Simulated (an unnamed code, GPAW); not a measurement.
# Na/Ti(0001): simulated STM images, part 2 of 3

Aim: Tersoff-Hamann images of Na/Ti(0001) at several biases.

GPAW 26.7.0 and the unnamed code; unnamed-code plane waves; slab in vacuum with a dipole correction, relaxation; PAW set soft_1 (the session's first sound run).

So far: Set-up; Relaxing the atoms.

### 2. Relaxing the atoms (continued)

The valence density, planar mean oscillates, so the rows of the table below give means over windows of 2.33 Å about each position, cut where the curve ends. Its maxima inside the range that stand out by 2 % of the span (Å: e/Å³): 9.0: 1.53, 11.4: 1.53, 13.7: 1.52, 15.9: 1.52, 18.7: 0.399. Its minima: 10.2: 0.191, 12.5: 0.180, 14.9: 0.221, 17.8: 0.0424.

Table of valence density, planar mean by z; means over each step:

| z (Å) | valence density, planar mean (e/Å³) |
| --- | --- |
| 3.50 | 1.8e-5 |
| 5.83 | 0.00328 |
| 8.16 | 0.523 |
| 10.48 | 0.679 |
| 12.82 | 0.651 |
| 15.14 | 0.745 |
| 17.48 | 0.191 |
| 19.80 | 0.0689 |
| 22.13 | 2.0e-4 |
| 24.46 | 3.8e-6 |

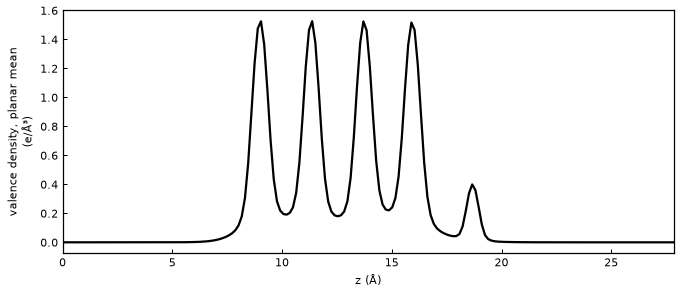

Valence density, planar mean against z.

The relaxation lowered the energy of the cell by 0.219 eV.

### 3. The slab's potential

With the geometry fixed, the planar mean of the potential gives the vacuum level on each side.

This step: GPAW, PAW setups; slab in vacuum (GPAW 26.7.0).

The input, run.py:

```python
import json
import numpy as np
from ase import Atoms
from ase.dft.stm import STM
from gpaw import GPAW, PW

slab = Atoms(
    ['Ti', 'Ti', 'Ti', 'Ti', 'Ti', 'Ti', 'Ti', 'Ti', 'Ti', 'Ti', 'Ti', 'Ti', 'Ti', 'Ti', 'Ti', 'Ti', 'Na'],
    positions=[
        [2.95000, 1.70318, 9.00000],
        [0.00000, 0.00000, 11.34230],
        [2.95000, 1.70318, 13.70450],
        [0.00000, 0.00000, 16.01818],
        [4.42500, 4.25796, 9.00000],
        [1.47500, 2.55477, 11.34230],
        [4.40589, 4.26899, 13.74629],
        [1.48528, 2.54884, 15.90593],
        [5.90000, 1.70318, 9.00000],
        [2.95000, 0.00000, 11.34230],
        [5.90000, 1.68112, 13.74629],
        [2.95000, 0.01187, 15.90593],
        [7.37500, 4.25796, 9.00000],
        [4.42500, 2.55477, 11.34230],
        [7.39411, 4.26899, 13.74629],
        [4.41472, 2.54884, 15.90593],
        [2.95000, 1.70318, 18.68481]],
    cell=[[5.9, 0.0, 0.0], [2.95, 5.10955, 0.0], [0.0, 0.0, 27.99609]],
    pbc=[True, True, False])

slab.calc = GPAW(mode=PW(400), xc='PBE', kpts={'size': (6, 6, 1), 'gamma': True},
                 occupations={'name': 'fermi-dirac', 'width': 0.1}, nbands='160%',
                 convergence={'density': 1e-05}, maxiter=200,
                 poissonsolver={'dipolelayer': 'xy'},
                 symmetry={'tolerance': 1e-3}, txt='slab.txt')
result = {}
energy = slab.get_potential_energy()
fermi = slab.calc.get_fermi_level()
v = slab.calc.get_electrostatic_potential().mean((0, 1)) - fermi
n = slab.calc.get_pseudo_density().mean((0, 1))
L = slab.cell[2, 2]
z = np.arange(len(v)) * L / len(v)
low, high = slab.positions[:, 2].min(), slab.positions[:, 2].max()
below, above = np.interp([low - 6.8, high + 6.8], z, v)
slopes = [np.interp(x, z, np.gradient(v, z)) for x in (low - 6.8, high + 6.8)]
eps = np.array([[slab.calc.get_eigenvalues(k, s) for k in range(len(slab.calc.get_ibz_k_points()))]
                for s in range(slab.calc.get_number_of_spins())]) - fermi
top, bottom = eps[eps < 0].max(), eps[eps > 0].min()
dipole = slab.get_dipole_moment()[2]
print(f'energy {energy:.4f} eV, Fermi level {fermi:.4f} eV, dipole {dipole:.5f} e A')
print(f'potential 6.8 A off the faces, from the Fermi level: lower {below:.4f} eV, upper {above:.4f} eV')
print(f'slope of the potential there: lower {slopes[0]:.5f}, upper {slopes[1]:.5f} eV/A')
print(f'nearest levels on the mesh: {top:.4f} and {bottom:.4f} eV')
print('magnetic moment', round(slab.get_magnetic_moment(), 3))
result.update(energy=energy, fermi=fermi, dipole=dipole, below=below, above=above, slopes=slopes, edges=[top, bottom],
              z=z.tolist(), v=v.tolist(), n=n.tolist(), positions=slab.positions.tolist(),
              forces=slab.get_forces(apply_constraint=False).tolist(), moments=slab.get_magnetic_moments().tolist())

# Images need the states of the whole zone, up to time reversal
slab.calc = slab.calc.fixed_density(symmetry={'point_group': False}, txt='states.txt', nbands='280%',
                                    convergence={'bands': 'CBM+2.3'})
stm = STM(slab)
result['stm'] = []
for bias in [-1.5, 2.0]:
    height = high + 3.5
    current = stm.get_averaged_current(bias, height)
    x, y, h = stm.scan(bias, current)
    i, f = divmod(height / L * stm.ldos.shape[2], 1)
    I = abs((1 - f) * stm.ldos[:, :, int(i)] + f * stm.ldos[:, :, int(i) + 1])
    print(f'bias {bias} V: mean current at 3.5 A {current:.4e}, corrugation {np.ptp(h):.4f} A')
    result['stm'].append(dict(bias=bias, current=current, h=(h - high).tolist(), I=I.tolist()))
json.dump(result, open('result.json', 'w'))
```

Started as:

```
$ OMP_NUM_THREADS=1 OPENBLAS_NUM_THREADS=1 python run.py
```

Numbers of over 12 decimals in the logs are rounded to 6 here.

Output:

```text
energy -100.2430 eV, Fermi level 0.8407 eV, dipole 0.37652 e A
potential 6.8 A off the faces, from the Fermi level: lower 4.4184 eV, upper 2.1572 eV
slope of the potential there: lower 0.00013, upper -0.00018 eV/A
nearest levels on the mesh: -0.0043 and 0.0040 eV
magnetic moment 0.0
bias -1.5 V: mean current at 3.5 A 5.0757e-05, corrugation 0.4838 A
bias 2.0 V: mean current at 3.5 A 2.4278e-03, corrugation 0.9455 A
```

This step gave:

```
dipole along the normal                    : 0.3765 e·Å
levels nearest the Fermi level on the mesh : -0.004319, 0.004048 eV from the Fermi level
upper work function                        : 2.157 eV
lower work function                        : 4.418 eV
corrugation -1.5                           : 0.4838 Å
corrugation 2                              : 0.9455 Å
```

The electrostatic potential energy of an electron (without an applied field's), less the Fermi level, planar mean oscillates, so the rows of the table below give means over windows of 2 Å about each position, cut where the curve ends. Its maxima inside the range that stand out by 2 % of the span (Å: eV): 1.6: 4.42, 10.2: -0.187, 12.5: -0.0914, 14.8: -1.17, 17.7: 2.76. Its minima: 9.0: -19.6, 11.3: -19.4, 13.7: -19.3, 16.0: -19.4, 18.8: 0.641.

Table of electrostatic potential energy of an electron (without an applied field's), less the Fermi level, planar mean by z; means over each step:

| z (Å) | electrostatic potential energy of an electron (without an applied field's), less the Fermi level, planar mean (eV) |
| --- | --- |
| 0 | 4.21 |
| 2 | 4.42 |
| 4 | 4.42 |
| 6 | 4.27 |
| 8 | -3.90 |
| 10 | -6.73 |
| 12 | -8.10 |
| 14 | -9.57 |
| 16 | -9.77 |
| 18 | 1.69 |
| 20 | 1.77 |
| 22 | 2.14 |
| 24 | 2.16 |
| 26 | 2.16 |

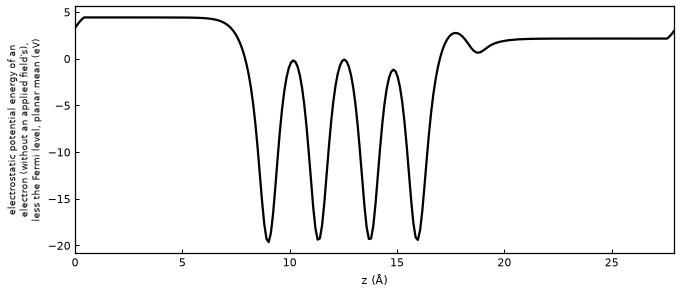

Electrostatic potential energy of an electron (without an applied field's), less the Fermi level, planar mean, plotted against z.

The pseudo valence density, planar mean oscillates, so the rows of the table below give means over windows of 2.38 Å about each position, cut where the curve ends. Its maxima inside the range that stand out by 2 % of the span (Å: e/Å³): 8.9: 1.57, 11.4: 1.59, 13.7: 1.60, 16.0: 1.60, 18.7: 0.290. Its minima: 10.2: 0.191, 12.4: 0.182, 14.9: 0.226, 17.8: 0.0422.

Pseudo valence density, planar mean against z; means over each step:

| z (Å) | pseudo valence density, planar mean (e/Å³) |
| --- | --- |
| 3.57 | 2.3e-5 |
| 5.95 | 0.00452 |
| 8.33 | 0.580 |
| 10.71 | 0.677 |
| 13.09 | 0.668 |
| 15.47 | 0.698 |
| 17.85 | 0.131 |
| 20.23 | 0.0141 |
| 22.61 | 9.4e-5 |

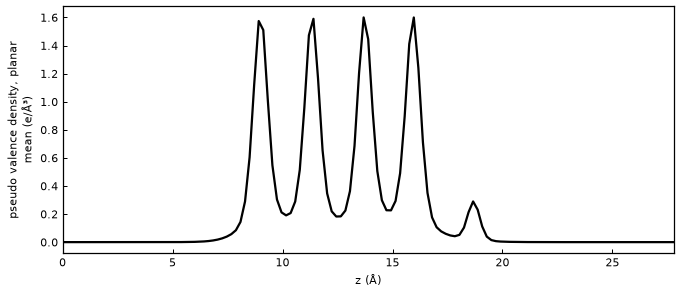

Pseudo valence density, planar mean, plotted against z.

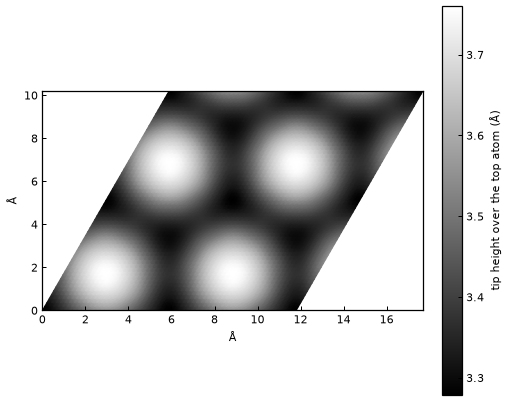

Tip height over the top atom over a1 and a2. Sample bias -1.5 V, constant current at the mean current 3.5 Å over the top atom. The cell is repeated, with its origin at the lower left corner.

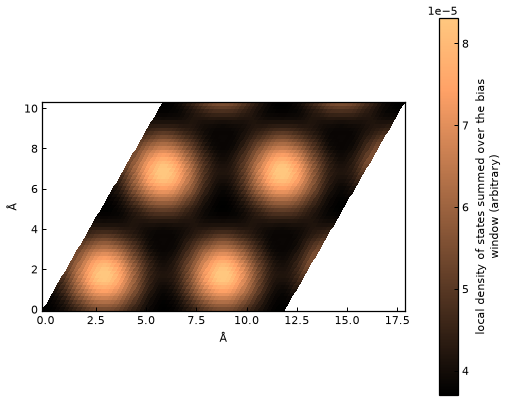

Local density of states summed over the bias window over a1 and a2. Sample bias -1.5 V, constant height 3.5 Å over the top atom. The cell is repeated, with its origin at the lower left corner.

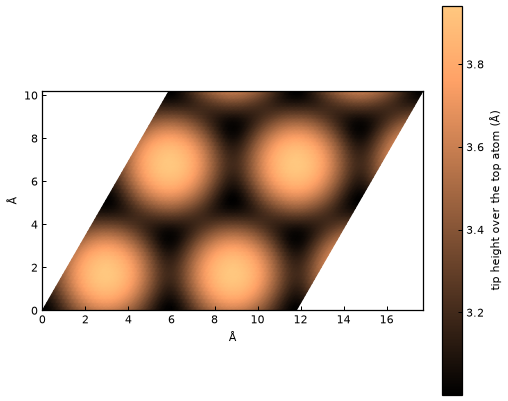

Tip height over the top atom over a1 and a2. Sample bias 2 V, constant current at the mean current 3.5 Å over the top atom. The cell is repeated, with its origin at the lower left corner.

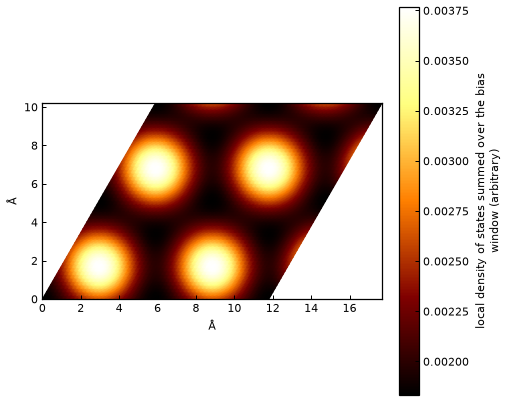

Local density of states summed over the bias window over a1 and a2. Sample bias 2 V, constant height 3.5 Å over the top atom. The cell is repeated, with its origin at the lower left corner.

Force by atom:

| atom | x (eV/Å) | y (eV/Å) | z (eV/Å) | size |
| --- | --- | --- | --- | --- |
| Ti1 | 0.000 | 0.000 | 0.564 | 0.564 |
| Ti2 | 0.000 | 0.000 | -0.514 | 0.514 |
| Ti3 | 0.000 | 0.000 | -0.011 | 0.011 |
| Ti4 | 0.000 | 0.000 | 0.020 | 0.020 |
| Ti5 | 0.011 | -0.006 | 0.574 | 0.574 |
| Ti6 | -0.024 | 0.014 | -0.607 | 0.608 |
| Ti7 | 0.002 | -0.001 | -0.009 | 0.009 |
| Ti8 | 0.002 | -0.001 | 0.023 | 0.023 |
| Ti9 | 0.000 | 0.013 | 0.574 | 0.574 |
| Ti10 | 0.000 | -0.027 | -0.607 | 0.608 |
| Ti11 | 0.000 | 0.002 | -0.009 | 0.009 |
| Ti12 | 0.000 | 0.002 | 0.023 | 0.023 |
| Ti13 | -0.011 | -0.006 | 0.574 | 0.574 |
| Ti14 | 0.024 | 0.014 | -0.607 | 0.608 |
| Ti15 | -0.002 | -0.001 | -0.009 | 0.009 |
| Ti16 | -0.002 | -0.001 | 0.023 | 0.023 |
| Na17 | 0.000 | 0.000 | 0.006 | 0.006 |

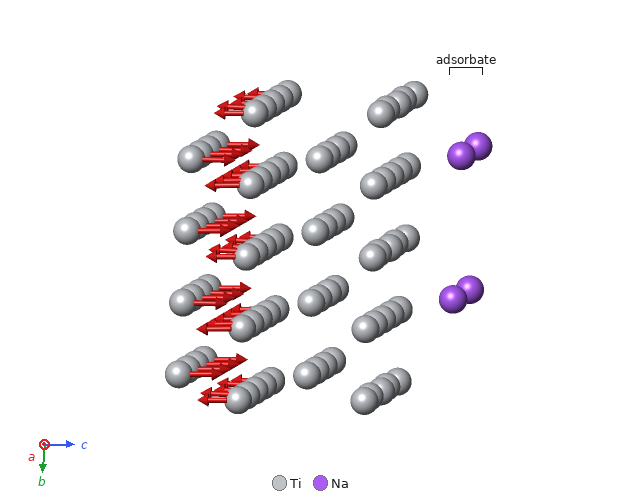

Force as arrows, the longest 0.608 eV/Å. 2×2×1 cells are drawn. Some periodic images of atoms are drawn too.

The potential is flat to 1.8e-4 eV/Å where it is read, so the vacuum is wide enough. The geometry is the other program's minimum; here the largest force on a free atom is 0.023 eV/Å.

### 4. A second plane-wave code

A second program with its own datasets checks the number independently.

This step: unnamed-code plane waves; slab in vacuum with a dipole correction; PAW set soft_1 (unnamed code).

The input, input.yaml:

```yaml
crystal:
  lattice:
    - [5.9, 0.0, 0.0]
    - [2.95, 5.1095498823, 0.0]
    - [0.0, 0.0, 27.9960910795]
  atoms:
    - { symbol: Ti, position: [0.3333333333, 0.3333333333, 0.3214734505] }
    - { symbol: Ti, position: [0.0, 0.0, 0.405138702] }
    - { symbol: Ti, position: [0.3333333333, 0.3333333333, 0.489514748] }
    - { symbol: Ti, position: [0.0, 0.0, 0.5721577604] }
    - { symbol: Ti, position: [0.3333333334, 0.8333333333, 0.3214734505] }
    - { symbol: Ti, position: [0.0, 0.5, 0.405138702] }
    - { symbol: Ti, position: [0.3290148825, 0.8354925587, 0.4910074807] }
    - { symbol: Ti, position: [0.002322661, 0.4988386695, 0.5681483441] }
    - { symbol: Ti, position: [0.8333333333, 0.3333333334, 0.3214734505] }
    - { symbol: Ti, position: [0.5, 0.0, 0.405138702] }
    - { symbol: Ti, position: [0.8354925587, 0.3290148825, 0.4910074807] }
    - { symbol: Ti, position: [0.4988386695, 0.002322661, 0.5681483441] }
    - { symbol: Ti, position: [0.8333333333, 0.8333333333, 0.3214734505] }
    - { symbol: Ti, position: [0.5, 0.5, 0.405138702] }
    - { symbol: Ti, position: [0.8354925587, 0.8354925587, 0.4910074807] }
    - { symbol: Ti, position: [0.4988386695, 0.4988386695, 0.5681483441] }
    - { symbol: Na, position: [0.3333333333, 0.3333333333, 0.6674077158] }
kpoints:
  mp_grid: { grid: [6, 6, 1] }
hamiltonian:
  xc: pbe
  pseudopotentials: { kind: paw, paw: { folder: soft_1 } }
scf:
  occupations: { method: fermi_dirac, width: 0.1 }
efield:
  axis: 3
  dipole_correction: true
  ramp_width: 0.05
output:
  forces: true
  write_potential: true
  write_density: true
  volumetric_format: npy
```

Started as:

```
$ dft run input.yaml --threads 4 --pin off --max-ram 8192MiB --backend cpu --events-out ev --progress --plain --runs-dir out
```

Output:

```text
[...]
Crystal: 17 atoms, lattice volume = 843.980 Å³
Basis set: ecut = 420 eV, 16353 PW (Γ), exchange–correlation on 80×80×384 points (8 copies of the dense FFT grid, shifted against one another)
Bands: 121, of which v1, the nominal top of the filled ones, is band 101 counted from 1 (100 counted from 0)
Symmetry: 6 space group operations
[...]
k-points: 7 of 36 (time reversal used)
[...]
SCF iter   1: F=—  HF=-41489.427766 eV  |F-HF|=—  |Δ(HF+E_count)|=         —  Δρ=5.14e-2  dr2=3.00e2  ethr=3.10e-3  p=0.000 e·Å  D=1.26e-6 V/Å  ΔV_dip=-0.00 eV  dr2_dipole=1.06e0  V_vac-E_F(+/−)=7.86/7.86 eV  ⟨swp⟩=10.9  Hψ=4023  notcnv=0
[...]
SCF iter  16: F=-41474.666990 eV  HF=-41474.666990 eV  |F-HF|=1.83e-8  |Δ(HF+E_count)|=   2.51e-7  Δρ=1.29e-6  dr2=3.49e-8  ethr=4.98e-11  p=0.376 e·Å  D=8.05e-2 V/Å  ΔV_dip=-2.25 eV  dr2_dipole=6.06e-9  V_vac-E_F(+/−)=2.16/4.41 eV  ⟨swp⟩=29.6  Hψ=10650  notcnv=0
SCF 1 converged in 16 iterations: F = -41474.666990 eV  dr2 = 3.49e-8
[...]
SCF converged after 16 iterations
Free energy (F): -41474.666990 eV
[...]
Internal energy: -41473.684374 eV  (E = F + TS)
E sigma→0 (E₀):  -41474.175682 eV
Entropy (-TS):   -0.982615 eV (-57.801 meV/atom)
Fermi energy:    2.454592 eV
Dipole field:    D = 0.080476 V/Å  (p = 0.375352 e·Å, saw-weighted, corrected)
Work function:   Φ+ = 2.1598 eV   Φ− = 4.4128 eV
[...]
--- Forces (eV/Å), atoms counted from 1 ---
  atom   1  Ti     0.00000000    -0.00000000     0.57261859
  atom   2  Ti    -0.00000000     0.00000000    -0.51222355
  atom   3  Ti     0.00000000    -0.00000000    -0.00218345
  atom   4  Ti     0.00000000    -0.00000000     0.00562591
  atom   5  Ti     0.01112465    -0.00642282     0.58251912
  atom   6  Ti    -0.02321434     0.01340280    -0.60514510
  atom   7  Ti     0.00278261    -0.00160654     0.00054943
  atom   8  Ti     0.00236224    -0.00136384    -0.00083940
  atom   9  Ti     0.00000000     0.01284564     0.58251912
  atom  10  Ti    -0.00000000    -0.02680561    -0.60514510
  atom  11  Ti     0.00000000     0.00321308     0.00054943
  atom  12  Ti    -0.00000000     0.00272768    -0.00083940
  atom  13  Ti    -0.01112465    -0.00642282     0.58251912
  atom  14  Ti     0.02321434     0.01340280    -0.60514510
  atom  15  Ti    -0.00278261    -0.00160654     0.00054943
  atom  16  Ti    -0.00236224    -0.00136384    -0.00083940
  atom  17  Na     0.00000000    -0.00000000     0.00496665
  max |Σ_I F_I| component: 5.63e-5 eV/Å
--- Band table (eV; the first three rows and the last of 7) ---
  k-point 0: bands = [... 97 lower, 2.5384, 2.8091, 2.8946, 2.9031, 2.9031, 2.9232, 3.1159, 3.1159, ... 16 higher]
  k-point 1: bands = [... 97 lower, 2.5252, 2.6061, 2.7448, 2.7573, 2.7674, 2.8129, 3.0051, 3.0203, ... 16 higher]
  k-point 2: bands = [... 97 lower, 2.3481, 2.3640, 2.4670, 2.4746, 2.5184, 2.5562, 2.6966, 2.7176, ... 16 higher]
  k-point 6: bands = [... 97 lower, 2.0416, 2.0549, 2.1316, 2.1380, 2.1620, 2.3938, 2.4190, 2.5339, ... 16 higher]
```

It took 29 s on 4 threads; peak memory 2.3 GiB; 1.8 min of CPU time.

This step gave:

- upper work function: 2.160 eV
- lower work function: 4.413 eV
- dipole along the normal: 0.3754 e·Å
- dipole field: 0.08048 V/Å
- vacuum level above: 4.614 eV
- vacuum level below: 6.867 eV

The electrostatic potential energy of an electron (with the applied field's), less the Fermi level, planar mean oscillates, so the rows of the table below give means over windows of 2 Å about each position, cut where the curve ends. Its maxima inside the range that stand out by 2 % of the span (Å: eV): 2.3: 4.41, 10.2: -0.191, 12.5: -0.0763, 14.9: -1.21, 17.8: 2.75. Its minima: 9.0: -14.0, 11.4: -13.9, 13.7: -13.8, 15.9: -13.9, 18.7: -0.875.

Electrostatic potential energy of an electron (with the applied field's), less the Fermi level, planar mean against z; means over each step:

| z (Å) | electrostatic potential energy of an electron (with the applied field's), less the Fermi level, planar mean (eV) |
| --- | --- |
| 0 | 4.17 |
| 2 | 4.41 |
| 4 | 4.41 |
| 6 | 4.27 |
| 8 | -3.32 |
| 10 | -6.27 |
| 12 | -6.87 |
| 14 | -8.34 |
| 16 | -8.57 |
| 18 | 1.17 |
| 20 | 1.68 |
| 22 | 2.15 |
| 24 | 2.16 |
| 26 | 2.16 |

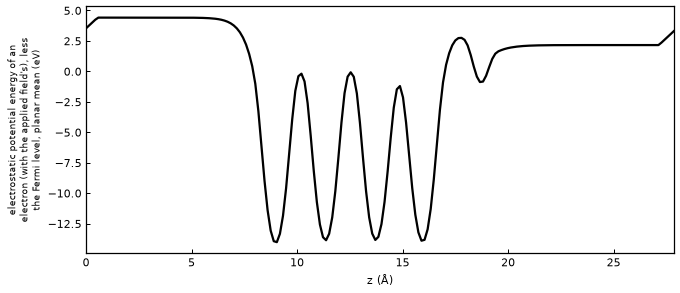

Electrostatic potential energy of an electron (with the applied field's), less the Fermi level, planar mean, plotted against z.

The valence density, planar mean oscillates, so the rows of the table below give means over windows of 2.33 Å about each position, cut where the curve ends. Its maxima inside the range that stand out by 2 % of the span (Å: e/Å³): 9.0: 1.53, 11.4: 1.53, 13.7: 1.52, 15.9: 1.52, 18.7: 0.399. Its minima: 10.2: 0.191, 12.5: 0.180, 14.9: 0.221, 17.8: 0.0424.

The valence density, planar mean by z; means over each step:

| z (Å) | valence density, planar mean (e/Å³) |
| --- | --- |
| 3.50 | 1.8e-5 |
| 5.83 | 0.00328 |
| 8.16 | 0.523 |
| 10.48 | 0.679 |
| 12.82 | 0.651 |
| 15.14 | 0.745 |
| 17.48 | 0.191 |
| 19.80 | 0.0689 |
| 22.13 | 2.0e-4 |
| 24.46 | 3.8e-6 |

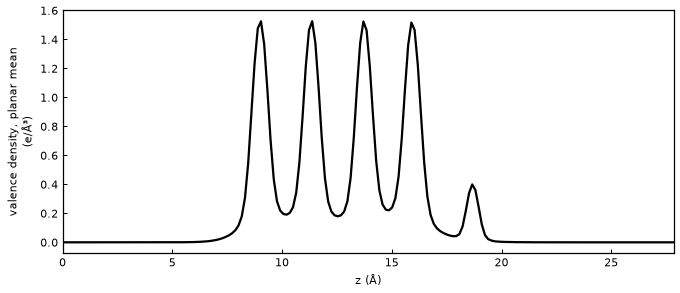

Valence density, planar mean, plotted against z.

(Part 2 of 3 ends here.)

[Logs are printed without paths, hosts, clocks, repeated set-up lines and the standing remarks that a program may print on its own settings, such as how far it seeks lower states.]

[Hosts, paths, dates, database ids (printed as entryN), source tags and the programs' standing remarks are cut or masked in the printed files.]
